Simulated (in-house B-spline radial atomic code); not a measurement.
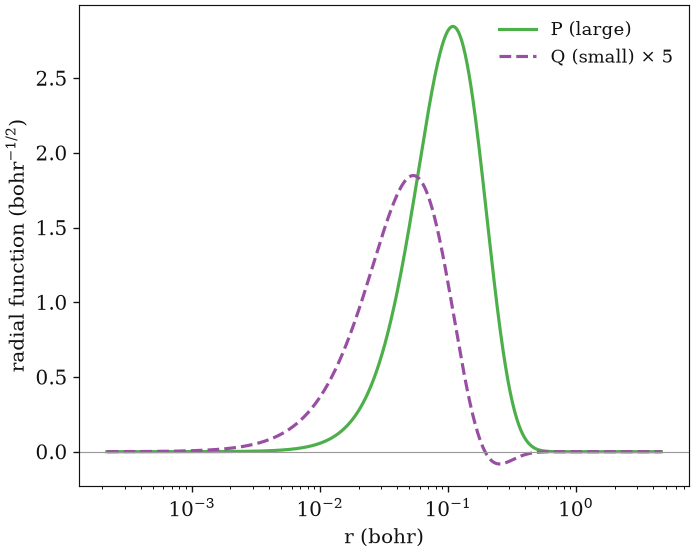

U⁶²⁺ (Z = 92, 30 electrons) in the configuration [Ar] 3d9 4s2 8s1 (open shells shared over both j by 2j + 1). Theory: Dirac-Hartree-Fock, average of configuration, Fermi nucleus, basis-set limit (computed with an in-house B-spline radial code).

```
Z = 92
electrons = 30.0
configuration = [Ar] 3d9 4s2 8s1
hamiltonian = dirac
method = hf
spin_polarised = False
nucleus = fermi
rms_radius = 5.8571
mass_number = 238
atomic_mass = 238.050786936
speed_of_light = 137.035999084
```

The plot shows the large and small radial components of one occupied spinor.

Which spinor (n, l, j) is it?

It is 3d3/2. The spinor has κ = 2: the large component has l = 2 and 0 radial nodes, the small one has l = 1. The small component carries 0.93 % of the norm; ⟨r⟩ = 0.130 bohr and the eigenvalue is −7533 eV. The nodes of P give n − l − 1 and its extent picks the shell; Q has as many nodes as P for κ < 0 and one more for κ > 0.

The calculation behind this took 1.4 s of wall time on one thread (processor not recorded).
